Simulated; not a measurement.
Molecular dynamics of GaH3O (part 1 of 2)

The run: molecular dynamics of GaH3O. Method and program: RKS CAM-B3LYP-D4/def2-SVP.

It belongs to a series of runs on one base structure; here: dynamics from the start. Figures and captions count atoms from 1; the log counts them from 0 in places.

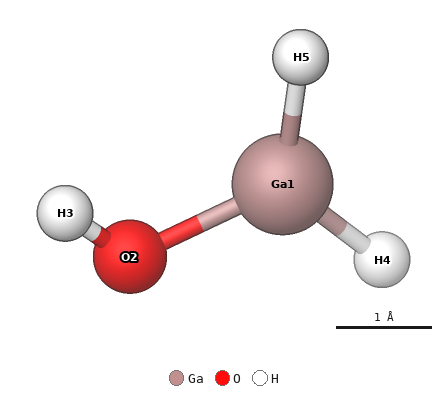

Fig. 1: The input geometry (ball-and-stick view, seen at a tilt; atoms are numbered from 1 in the order of the input). Sticks mark near contacts.

## Input file
```yaml
crystal:
  periodic: [false, false, false]
  atoms:
    - { symbol: Ga, position_ang: [-0.02444, -0.022226, -0.05829] }
    - { symbol: O, position_ang: [-0.005141, -0.123356, 1.717107] }
    - { symbol: H, position_ang: [-0.863526, -0.169301, 2.152671] }
    - { symbol: H, position_ang: [1.394382, 0.048555, -0.686008] }
    - { symbol: H, position_ang: [-1.410775, -0.015072, -0.77838] }
basis:
  gaussian: { orbitals: def2-SVP }
hamiltonian:
  xc: cam_b3lyp
  dispersion: d4
md:
  timestep: 1.0
  n_steps: 150
  ensemble: nve
  temperature: 3000.0
  initial_velocities: maxwell_boltzmann
  seed: 674630
```

Hardware: 1 thread of Arm Neoverse V1, 24 GiB of memory available, shared host.

Launch command:
```bash
dft run input.yaml --threads 1 --pin off --max-ram 2048MiB --backend cpu --events-out ev --progress --plain --runs-dir out
```

## Log
```
Engine: dft, aarch64-unknown-linux-gnu
Functional definition: CAM-B3LYP
  parameter alpha = 0.19
  parameter beta = 0.46
  parameter omega = 0.33/bohr
  parameter ac = 0.81
  exchange = (1 - alpha - beta)*b88_x + beta*b88_x_sr(omega) + alpha*exact_x + beta*exact_x_lr(omega)
  correlation = (1 - ac)*vwn5_c + ac*lyp_c
644 factors; integrals over basis functions are off by at most 2.6e-4 eV
183 factors; integrals over basis functions are off by at most 3.2e-6 eV
mean field evaluation 1: about -54463.4013 eV, gradient 5.3e1 eV
mean field evaluation 2: about -54451.9511 eV, gradient 9.4e1 eV
mean field evaluation 4: about -54468.2992 eV, gradient 3.3e0 eV
mean field evaluation 8: about -54468.3092 eV, gradient 6.9e-2 eV
mean field -54468.30919107 eV, -2001.6734428258 hartree, gradient 1.4e-5 eV, S^2 0.000000; 0 other end points of the search recorded, 0 dependent functions left out
the calculation of the forces begins
reference -54468.30929408 eV, -2001.6734466114 hartree; 21, 21 occupied and 40, 40 virtual orbitals, 644 factors
md step     0: t =     0.00 fs  T =  3000.0 K  F+E_penalty+E_count = -54468.35562913 eV  E_kin = 1.163340 eV  conserved = -54467.19228914 eV  (24 SCF iters)
these checks for a lower state are left out or cut short: starts, cluster_reference, orbital_swaps, neighbouring_geometries, increment
644 factors; integrals over basis functions are off by at most 2.6e-4 eV
183 factors; integrals over basis functions are off by at most 3.0e-6 eV
mean field evaluation 16: about -54468.1704 eV, gradient 5.3e0 eV
mean field -54468.22927365 eV, -2001.6705059149 hartree, gradient 5.2e-5 eV, S^2 0.000000; 0 other end points of the search recorded, 0 dependent functions left out
the calculation of the forces begins
reference -54468.22937595 eV, -2001.6705096742 hartree; 21, 21 occupied and 40, 40 virtual orbitals, 644 factors
md step     1: t =     1.00 fs  T =  2794.8 K  F+E_penalty+E_count = -54468.27603916 eV  E_kin = 1.083782 eV  conserved = -54467.19225753 eV  (25 SCF iters, 5 dispersion substeps)
[... from here on the SCF iterations and repeated set-up lines of each step are left out, up to the last step ...]
md step     2: t =     2.00 fs  T =  2253.0 K  F+E_penalty+E_count = -54468.05970541 eV  E_kin = 0.873650 eV  conserved = -54467.18605558 eV  (25 SCF iters, 5 dispersion substeps)
md step     3: t =     3.00 fs  T =  1667.1 K  F+E_penalty+E_count = -54467.82184135 eV  E_kin = 0.646476 eV  conserved = -54467.17536509 eV  (25 SCF iters, 5 dispersion substeps)
md step     4: t =     4.00 fs  T =  1418.6 K  F+E_penalty+E_count = -54467.72477755 eV  E_kin = 0.550104 eV  conserved = -54467.17467320 eV  (24 SCF iters, 5 dispersion substeps)
md step     5: t =     5.00 fs  T =  1547.9 K  F+E_penalty+E_count = -54467.78453098 eV  E_kin = 0.600263 eV  conserved = -54467.18426811 eV  (25 SCF iters, 5 dispersion substeps)
md step     6: t =     6.00 fs  T =  1732.8 K  F+E_penalty+E_count = -54467.86271811 eV  E_kin = 0.671927 eV  conserved = -54467.19079104 eV  (25 SCF iters, 5 dispersion substeps)
md step     7: t =     7.00 fs  T =  1688.1 K  F+E_penalty+E_count = -54467.84530398 eV  E_kin = 0.654604 eV  conserved = -54467.19070024 eV  (25 SCF iters, 5 dispersion substeps)
md step     8: t =     8.00 fs  T =  1366.1 K  F+E_penalty+E_count = -54467.71559328 eV  E_kin = 0.529753 eV  conserved = -54467.18584010 eV  (24 SCF iters, 5 dispersion substeps)
md step     9: t =     9.00 fs  T =   929.6 K  F+E_penalty+E_count = -54467.53909682 eV  E_kin = 0.360496 eV  conserved = -54467.17860034 eV  (24 SCF iters, 5 dispersion substeps)
md step    10: t =    10.00 fs  T =   625.4 K  F+E_penalty+E_count = -54467.41845208 eV  E_kin = 0.242517 eV  conserved = -54467.17593492 eV  (24 SCF iters, 5 dispersion substeps)
md step    11: t =    11.00 fs  T =   552.5 K  F+E_penalty+E_count = -54467.39316581 eV  E_kin = 0.214253 eV  conserved = -54467.17891301 eV  (25 SCF iters, 5 dispersion substeps)
md step    12: t =    12.00 fs  T =   630.3 K  F+E_penalty+E_count = -54467.42471355 eV  E_kin = 0.244424 eV  conserved = -54467.18028971 eV  (24 SCF iters, 5 dispersion substeps)
md step    13: t =    13.00 fs  T =   807.2 K  F+E_penalty+E_count = -54467.49215240 eV  E_kin = 0.313021 eV  conserved = -54467.17913153 eV  (24 SCF iters, 5 dispersion substeps)
md step    14: t =    14.00 fs  T =  1116.4 K  F+E_penalty+E_count = -54467.61179636 eV  E_kin = 0.432934 eV  conserved = -54467.17886208 eV  (24 SCF iters, 5 dispersion substeps)
md step    15: t =    15.00 fs  T =  1562.8 K  F+E_penalty+E_count = -54467.78756353 eV  E_kin = 0.606022 eV  conserved = -54467.18154159 eV  (24 SCF iters, 5 dispersion substeps)
md step    16: t =    16.00 fs  T =  2037.8 K  F+E_penalty+E_count = -54467.97700731 eV  E_kin = 0.790237 eV  conserved = -54467.18677051 eV  (25 SCF iters, 5 dispersion substeps)
md step    17: t =    17.00 fs  T =  2341.8 K  F+E_penalty+E_count = -54468.09926049 eV  E_kin = 0.908088 eV  conserved = -54467.19117263 eV  (25 SCF iters, 5 dispersion substeps)
md step    18: t =    18.00 fs  T =  2314.5 K  F+E_penalty+E_count = -54468.08857346 eV  E_kin = 0.897510 eV  conserved = -54467.19106371 eV  (25 SCF iters, 5 dispersion substeps)
md step    19: t =    19.00 fs  T =  1963.1 K  F+E_penalty+E_count = -54467.94868754 eV  E_kin = 0.761263 eV  conserved = -54467.18742408 eV  (25 SCF iters, 5 dispersion substeps)
md step    20: t =    20.00 fs  T =  1469.1 K  F+E_penalty+E_count = -54467.74954953 eV  E_kin = 0.569692 eV  conserved = -54467.17985737 eV  (25 SCF iters, 5 dispersion substeps)
md step    21: t =    21.00 fs  T =  1152.3 K  F+E_penalty+E_count = -54467.61981557 eV  E_kin = 0.446848 eV  conserved = -54467.17296769 eV  (25 SCF iters, 5 dispersion substeps)
md step    22: t =    22.00 fs  T =  1250.4 K  F+E_penalty+E_count = -54467.66233282 eV  E_kin = 0.484883 eV  conserved = -54467.17744989 eV  (25 SCF iters, 5 dispersion substeps)
md step    23: t =    23.00 fs  T =  1626.3 K  F+E_penalty+E_count = -54467.81756564 eV  E_kin = 0.630641 eV  conserved = -54467.18692462 eV  (25 SCF iters, 5 dispersion substeps)
md step    24: t =    24.00 fs  T =  1929.0 K  F+E_penalty+E_count = -54467.93958976 eV  E_kin = 0.748040 eV  conserved = -54467.19154972 eV  (26 SCF iters, 5 dispersion substeps)
md step    25: t =    25.00 fs  T =  1929.5 K  F+E_penalty+E_count = -54467.93847023 eV  E_kin = 0.748206 eV  conserved = -54467.19026394 eV  (26 SCF iters, 5 dispersion substeps)
md step    26: t =    26.00 fs  T =  1635.2 K  F+E_penalty+E_count = -54467.81769484 eV  E_kin = 0.634085 eV  conserved = -54467.18360949 eV  (25 SCF iters, 5 dispersion substeps)
md step    27: t =    27.00 fs  T =  1254.6 K  F+E_penalty+E_count = -54467.66441912 eV  E_kin = 0.486523 eV  conserved = -54467.17789624 eV  (25 SCF iters, 5 dispersion substeps)
md step    28: t =    28.00 fs  T =   973.6 K  F+E_penalty+E_count = -54467.55657844 eV  E_kin = 0.377555 eV  conserved = -54467.17902370 eV  (26 SCF iters, 5 dispersion substeps)
md step    29: t =    29.00 fs  T =   795.9 K  F+E_penalty+E_count = -54467.48810219 eV  E_kin = 0.308621 eV  conserved = -54467.17948126 eV  (24 SCF iters, 5 dispersion substeps)
md step    30: t =    30.00 fs  T =   720.7 K  F+E_penalty+E_count = -54467.45661157 eV  E_kin = 0.279474 eV  conserved = -54467.17713779 eV  (24 SCF iters, 5 dispersion substeps)
md step    31: t =    31.00 fs  T =   825.7 K  F+E_penalty+E_count = -54467.49666017 eV  E_kin = 0.320207 eV  conserved = -54467.17645288 eV  (24 SCF iters, 5 dispersion substeps)
md step    32: t =    32.00 fs  T =  1131.7 K  F+E_penalty+E_count = -54467.61830742 eV  E_kin = 0.438835 eV  conserved = -54467.17947290 eV  (24 SCF iters, 5 dispersion substeps)
md step    33: t =    33.00 fs  T =  1522.7 K  F+E_penalty+E_count = -54467.77462402 eV  E_kin = 0.590490 eV  conserved = -54467.18413451 eV  (24 SCF iters, 5 dispersion substeps)
md step    34: t =    34.00 fs  T =  1831.1 K  F+E_penalty+E_count = -54467.89593288 eV  E_kin = 0.710069 eV  conserved = -54467.18586389 eV  (24 SCF iters, 5 dispersion substeps)
md step    35: t =    35.00 fs  T =  1979.3 K  F+E_penalty+E_count = -54467.95435772 eV  E_kin = 0.767523 eV  conserved = -54467.18683478 eV  (25 SCF iters, 5 dispersion substeps)
md step    36: t =    36.00 fs  T =  1918.0 K  F+E_penalty+E_count = -54467.93513102 eV  E_kin = 0.743762 eV  conserved = -54467.19136938 eV  (25 SCF iters, 5 dispersion substeps)
md step    37: t =    37.00 fs  T =  1571.1 K  F+E_penalty+E_count = -54467.79695064 eV  E_kin = 0.609241 eV  conserved = -54467.18770953 eV  (25 SCF iters, 5 dispersion substeps)
md step    38: t =    38.00 fs  T =  1136.9 K  F+E_penalty+E_count = -54467.61543309 eV  E_kin = 0.440861 eV  conserved = -54467.17457221 eV  (26 SCF iters, 5 dispersion substeps)
md step    39: t =    39.00 fs  T =  1059.6 K  F+E_penalty+E_count = -54467.58254970 eV  E_kin = 0.410910 eV  conserved = -54467.17163969 eV  (24 SCF iters, 5 dispersion substeps)
md step    40: t =    40.00 fs  T =  1437.3 K  F+E_penalty+E_count = -54467.74112224 eV  E_kin = 0.557342 eV  conserved = -54467.18377984 eV  (25 SCF iters, 5 dispersion substeps)
md step    41: t =    41.00 fs  T =  1862.3 K  F+E_penalty+E_count = -54467.91569264 eV  E_kin = 0.722160 eV  conserved = -54467.19353242 eV  (25 SCF iters, 5 dispersion substeps)
md step    42: t =    42.00 fs  T =  1950.4 K  F+E_penalty+E_count = -54467.94754914 eV  E_kin = 0.756330 eV  conserved = -54467.19121933 eV  (26 SCF iters, 5 dispersion substeps)
md step    43: t =    43.00 fs  T =  1715.1 K  F+E_penalty+E_count = -54467.84848676 eV  E_kin = 0.665086 eV  conserved = -54467.18340087 eV  (26 SCF iters, 5 dispersion substeps)
md step    44: t =    44.00 fs  T =  1379.2 K  F+E_penalty+E_count = -54467.71623230 eV  E_kin = 0.534835 eV  conserved = -54467.18139694 eV  (25 SCF iters, 5 dispersion substeps)
md step    45: t =    45.00 fs  T =  1042.4 K  F+E_penalty+E_count = -54467.58548884 eV  E_kin = 0.404227 eV  conserved = -54467.18126162 eV  (26 SCF iters, 5 dispersion substeps)
md step    46: t =    46.00 fs  T =   740.8 K  F+E_penalty+E_count = -54467.46562981 eV  E_kin = 0.287258 eV  conserved = -54467.17837158 eV  (26 SCF iters, 5 dispersion substeps)
md step    47: t =    47.00 fs  T =   579.4 K  F+E_penalty+E_count = -54467.40089633 eV  E_kin = 0.224690 eV  conserved = -54467.17620669 eV  (26 SCF iters, 5 dispersion substeps)
md step    48: t =    48.00 fs  T =   639.0 K  F+E_penalty+E_count = -54467.42510163 eV  E_kin = 0.247785 eV  conserved = -54467.17731688 eV  (26 SCF iters, 5 dispersion substeps)
md step    49: t =    49.00 fs  T =   877.5 K  F+E_penalty+E_count = -54467.52118944 eV  E_kin = 0.340291 eV  conserved = -54467.18089835 eV  (26 SCF iters, 5 dispersion substeps)
md step    50: t =    50.00 fs  T =  1162.2 K  F+E_penalty+E_count = -54467.63415223 eV  E_kin = 0.450681 eV  conserved = -54467.18347103 eV  (26 SCF iters, 5 dispersion substeps)
md step    51: t =    51.00 fs  T =  1392.6 K  F+E_penalty+E_count = -54467.72376529 eV  E_kin = 0.540028 eV  conserved = -54467.18373736 eV  (26 SCF iters, 5 dispersion substeps)
md step    52: t =    52.00 fs  T =  1529.3 K  F+E_penalty+E_count = -54467.78034709 eV  E_kin = 0.593049 eV  conserved = -54467.18729759 eV  (26 SCF iters, 5 dispersion substeps)
md step    53: t =    53.00 fs  T =  1461.4 K  F+E_penalty+E_count = -54467.75863844 eV  E_kin = 0.566689 eV  conserved = -54467.19194936 eV  (25 SCF iters, 5 dispersion substeps)
md step    54: t =    54.00 fs  T =  1101.4 K  F+E_penalty+E_count = -54467.61385134 eV  E_kin = 0.427094 eV  conserved = -54467.18675737 eV  (26 SCF iters, 5 dispersion substeps)
md step    55: t =    55.00 fs  T =   687.3 K  F+E_penalty+E_count = -54467.44052747 eV  E_kin = 0.266506 eV  conserved = -54467.17402150 eV  (25 SCF iters, 5 dispersion substeps)
md step    56: t =    56.00 fs  T =   655.1 K  F+E_penalty+E_count = -54467.42563260 eV  E_kin = 0.254037 eV  conserved = -54467.17159591 eV  (26 SCF iters, 5 dispersion substeps)
md step    57: t =    57.00 fs  T =  1081.1 K  F+E_penalty+E_count = -54467.60291858 eV  E_kin = 0.419242 eV  conserved = -54467.18367654 eV  (25 SCF iters, 5 dispersion substeps)
md step    58: t =    58.00 fs  T =  1560.1 K  F+E_penalty+E_count = -54467.79801197 eV  E_kin = 0.604974 eV  conserved = -54467.19303839 eV  (25 SCF iters, 5 dispersion substeps)
md step    59: t =    59.00 fs  T =  1726.1 K  F+E_penalty+E_count = -54467.86018699 eV  E_kin = 0.669354 eV  conserved = -54467.19083270 eV  (26 SCF iters, 5 dispersion substeps)
md step    60: t =    60.00 fs  T =  1597.4 K  F+E_penalty+E_count = -54467.80304478 eV  E_kin = 0.619454 eV  conserved = -54467.18359085 eV  (26 SCF iters, 5 dispersion substeps)
md step    61: t =    61.00 fs  T =  1387.2 K  F+E_penalty+E_count = -54467.71920322 eV  E_kin = 0.537940 eV  conserved = -54467.18126323 eV  (25 SCF iters, 5 dispersion substeps)
md step    62: t =    62.00 fs  T =  1193.2 K  F+E_penalty+E_count = -54467.64416457 eV  E_kin = 0.462682 eV  conserved = -54467.18148258 eV  (25 SCF iters, 5 dispersion substeps)
md step    63: t =    63.00 fs  T =  1028.8 K  F+E_penalty+E_count = -54467.57844483 eV  E_kin = 0.398956 eV  conserved = -54467.17948899 eV  (26 SCF iters, 5 dispersion substeps)
md step    64: t =    64.00 fs  T =   963.9 K  F+E_penalty+E_count = -54467.55111925 eV  E_kin = 0.373771 eV  conserved = -54467.17734863 eV  (24 SCF iters, 5 dispersion substeps)
md step    65: t =    65.00 fs  T =  1075.4 K  F+E_penalty+E_count = -54467.59461157 eV  E_kin = 0.417002 eV  conserved = -54467.17760957 eV  (24 SCF iters, 5 dispersion substeps)
md step    66: t =    66.00 fs  T =  1352.3 K  F+E_penalty+E_count = -54467.70483162 eV  E_kin = 0.524414 eV  conserved = -54467.18041807 eV  (24 SCF iters, 5 dispersion substeps)
md step    67: t =    67.00 fs  T =  1688.3 K  F+E_penalty+E_count = -54467.83809159 eV  E_kin = 0.654675 eV  conserved = -54467.18341672 eV  (25 SCF iters, 5 dispersion substeps)
md step    68: t =    68.00 fs  T =  1969.7 K  F+E_penalty+E_count = -54467.94768256 eV  E_kin = 0.763808 eV  conserved = -54467.18387432 eV  (25 SCF iters, 5 dispersion substeps)
md step    69: t =    69.00 fs  T =  2153.7 K  F+E_penalty+E_count = -54468.02038408 eV  E_kin = 0.835177 eV  conserved = -54467.18520679 eV  (24 SCF iters, 5 dispersion substeps)
md step    70: t =    70.00 fs  T =  2177.0 K  F+E_penalty+E_count = -54468.03437965 eV  E_kin = 0.844202 eV  conserved = -54467.19017762 eV  (25 SCF iters, 5 dispersion substeps)
md step    71: t =    71.00 fs  T =  1925.9 K  F+E_penalty+E_count = -54467.93629154 eV  E_kin = 0.746836 eV  conserved = -54467.18945536 eV  (25 SCF iters, 5 dispersion substeps)
md step    72: t =    72.00 fs  T =  1500.0 K  F+E_penalty+E_count = -54467.76057897 eV  E_kin = 0.581680 eV  conserved = -54467.17889912 eV  (25 SCF iters, 5 dispersion substeps)
md step    73: t =    73.00 fs  T =  1288.5 K  F+E_penalty+E_count = -54467.67104139 eV  E_kin = 0.499652 eV  conserved = -54467.17138950 eV  (24 SCF iters, 5 dispersion substeps)
md step    74: t =    74.00 fs  T =  1537.6 K  F+E_penalty+E_count = -54467.77501549 eV  E_kin = 0.596237 eV  conserved = -54467.17877845 eV  (24 SCF iters, 5 dispersion substeps)
md step    75: t =    75.00 fs  T =  2003.7 K  F+E_penalty+E_count = -54467.96727987 eV  E_kin = 0.776992 eV  conserved = -54467.19028828 eV  (25 SCF iters, 5 dispersion substeps)
md step    76: t =    76.00 fs  T =  2265.6 K  F+E_penalty+E_count = -54468.07077586 eV  E_kin = 0.878562 eV  conserved = -54467.19221421 eV  (25 SCF iters, 5 dispersion substeps)
md step    77: t =    77.00 fs  T =  2190.6 K  F+E_penalty+E_count = -54468.03524559 eV  E_kin = 0.849462 eV  conserved = -54467.18578323 eV  (25 SCF iters, 5 dispersion substeps)
md step    78: t =    78.00 fs  T =  1938.5 K  F+E_penalty+E_count = -54467.93336700 eV  E_kin = 0.751701 eV  conserved = -54467.18166640 eV  (26 SCF iters, 5 dispersion substeps)
md step    79: t =    79.00 fs  T =  1653.6 K  F+E_penalty+E_count = -54467.82286136 eV  E_kin = 0.641246 eV  conserved = -54467.18161580 eV  (27 SCF iters, 5 dispersion substeps)
md step    80: t =    80.00 fs  T =  1379.8 K  F+E_penalty+E_count = -54467.71508553 eV  E_kin = 0.535041 eV  conserved = -54467.18004431 eV  (26 SCF iters, 5 dispersion substeps)
md step    81: t =    81.00 fs  T =  1188.9 K  F+E_penalty+E_count = -54467.63883075 eV  E_kin = 0.461033 eV  conserved = -54467.17779801 eV  (26 SCF iters, 5 dispersion substeps)
md step    82: t =    82.00 fs  T =  1167.6 K  F+E_penalty+E_count = -54467.63049989 eV  E_kin = 0.452780 eV  conserved = -54467.17772034 eV  (26 SCF iters, 5 dispersion substeps)
md step    83: t =    83.00 fs  T =  1319.3 K  F+E_penalty+E_count = -54467.69187460 eV  E_kin = 0.511591 eV  conserved = -54467.18028410 eV  (24 SCF iters, 5 dispersion substeps)
md step    84: t =    84.00 fs  T =  1544.8 K  F+E_penalty+E_count = -54467.78237083 eV  E_kin = 0.599049 eV  conserved = -54467.18332182 eV  (24 SCF iters, 5 dispersion substeps)
md step    85: t =    85.00 fs  T =  1728.7 K  F+E_penalty+E_count = -54467.85398883 eV  E_kin = 0.670358 eV  conserved = -54467.18363114 eV  (24 SCF iters, 5 dispersion substeps)
md step    86: t =    86.00 fs  T =  1837.4 K  F+E_penalty+E_count = -54467.89630857 eV  E_kin = 0.712512 eV  conserved = -54467.18379631 eV  (24 SCF iters, 5 dispersion substeps)
md step    87: t =    87.00 fs  T =  1840.7 K  F+E_penalty+E_count = -54467.90237445 eV  E_kin = 0.713778 eV  conserved = -54467.18859673 eV  (25 SCF iters, 5 dispersion substeps)
md step    88: t =    88.00 fs  T =  1617.3 K  F+E_penalty+E_count = -54467.81719446 eV  E_kin = 0.627169 eV  conserved = -54467.19002505 eV  (25 SCF iters, 5 dispersion substeps)
md step    89: t =    89.00 fs  T =  1187.2 K  F+E_penalty+E_count = -54467.64141138 eV  E_kin = 0.460367 eV  conserved = -54467.18104403 eV  (26 SCF iters, 5 dispersion substeps)
md step    90: t =    90.00 fs  T =   887.2 K  F+E_penalty+E_count = -54467.51555400 eV  E_kin = 0.344050 eV  conserved = -54467.17150353 eV  (24 SCF iters, 5 dispersion substeps)
md step    91: t =    91.00 fs  T =  1026.5 K  F+E_penalty+E_count = -54467.57421057 eV  E_kin = 0.398062 eV  conserved = -54467.17614814 eV  (26 SCF iters, 5 dispersion substeps)
md step    92: t =    92.00 fs  T =  1451.6 K  F+E_penalty+E_count = -54467.75132218 eV  E_kin = 0.562901 eV  conserved = -54467.18842071 eV  (25 SCF iters, 5 dispersion substeps)
md step    93: t =    93.00 fs  T =  1737.8 K  F+E_penalty+E_count = -54467.86649589 eV  E_kin = 0.673899 eV  conserved = -54467.19259733 eV  (25 SCF iters, 5 dispersion substeps)
md step    94: t =    94.00 fs  T =  1698.1 K  F+E_penalty+E_count = -54467.84547280 eV  E_kin = 0.658493 eV  conserved = -54467.18697969 eV  (25 SCF iters, 5 dispersion substeps)
md step    95: t =    95.00 fs  T =  1476.3 K  F+E_penalty+E_count = -54467.75459287 eV  E_kin = 0.572469 eV  conserved = -54467.18212353 eV  (24 SCF iters, 5 dispersion substeps)
md step    96: t =    96.00 fs  T =  1231.1 K  F+E_penalty+E_count = -54467.65940482 eV  E_kin = 0.477392 eV  conserved = -54467.18201295 eV  (26 SCF iters, 5 dispersion substeps)
md step    97: t =    97.00 fs  T =   991.9 K  F+E_penalty+E_count = -54467.56543665 eV  E_kin = 0.384630 eV  conserved = -54467.18080683 eV  (25 SCF iters, 5 dispersion substeps)
md step    98: t =    98.00 fs  T =   802.3 K  F+E_penalty+E_count = -54467.48936127 eV  E_kin = 0.311102 eV  conserved = -54467.17825948 eV  (25 SCF iters, 5 dispersion substeps)
md step    99: t =    99.00 fs  T =   748.9 K  F+E_penalty+E_count = -54467.46776604 eV  E_kin = 0.290419 eV  conserved = -54467.17734687 eV  (25 SCF iters, 5 dispersion substeps)
md step   100: t =   100.00 fs  T =   864.9 K  F+E_penalty+E_count = -54467.51442444 eV  E_kin = 0.335410 eV  conserved = -54467.17901424 eV  (25 SCF iters, 5 dispersion substeps)
md step   101: t =   101.00 fs  T =  1090.8 K  F+E_penalty+E_count = -54467.60455120 eV  E_kin = 0.422985 eV  conserved = -54467.18156608 eV  (26 SCF iters, 5 dispersion substeps)
md step   102: t =   102.00 fs  T =  1341.2 K  F+E_penalty+E_count = -54467.70188294 eV  E_kin = 0.520097 eV  conserved = -54467.18178566 eV  (24 SCF iters, 5 dispersion substeps)
md step   103: t =   103.00 fs  T =  1600.6 K  F+E_penalty+E_count = -54467.80228649 eV  E_kin = 0.620665 eV  conserved = -54467.18162132 eV  (25 SCF iters, 5 dispersion substeps)
md step   104: t =   104.00 fs  T =  1842.3 K  F+E_penalty+E_count = -54467.90194939 eV  E_kin = 0.714420 eV  conserved = -54467.18752906 eV  (25 SCF iters, 5 dispersion substeps)
md step   105: t =   105.00 fs  T =  1875.7 K  F+E_penalty+E_count = -54467.92112136 eV  E_kin = 0.727369 eV  conserved = -54467.19375281 eV  (26 SCF iters, 5 dispersion substeps)
```

Time and hardware: the CAM-B3LYP-D4/def2-SVP dynamics run behind this (5 atoms in its input) took 4 min of wall time on one thread of Arm Neoverse V1. The machine was shared with other jobs. The program was a development build.
